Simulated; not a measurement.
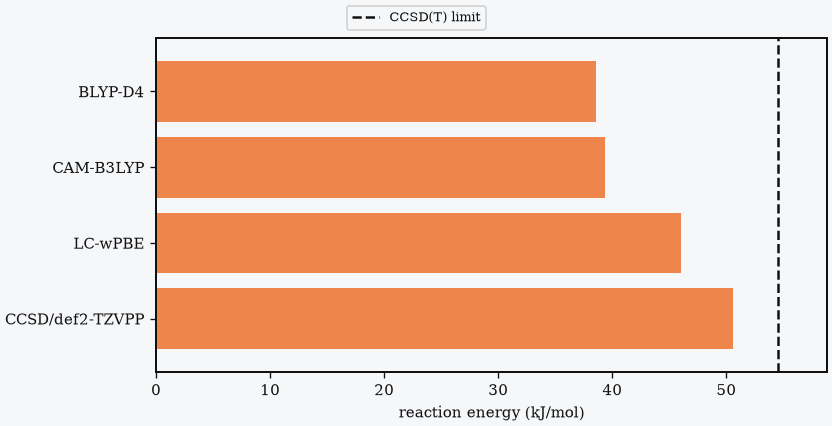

Electronic reaction energy of C₃H₇B (CC1BC1) + H₂O (O) → C₂H₅BO (OC1BC1) + CH₄ (C) (SMILES in brackets) at several levels (functionals in def2-TZVPP unless a basis is named), isolated molecules at PBE0-D4 triple-zeta geometries, minima by their frequencies, no zero-point or thermal terms. The line is frozen-core CCSD(T) at the basis limit (MP2 extrapolated from triple and quadruple zeta, plus CCSD(T) less MP2 in a smaller set). No dispersion term is added to CAM-B3LYP and LC-wPBE. The distance of CCSD/def2-TZVPP to the limit includes basis error.

### What range do the values span, the line included?

From 38.6 kJ/mol (BLYP-D4) to 54.5 kJ/mol (CCSD(T) limit).

### Which level comes closest to the line (CCSD(T) limit), and which misses most?

Closest CCSD/def2-TZVPP (50.6 kJ/mol), against 54.5 kJ/mol; farthest BLYP-D4 (38.6 kJ/mol).
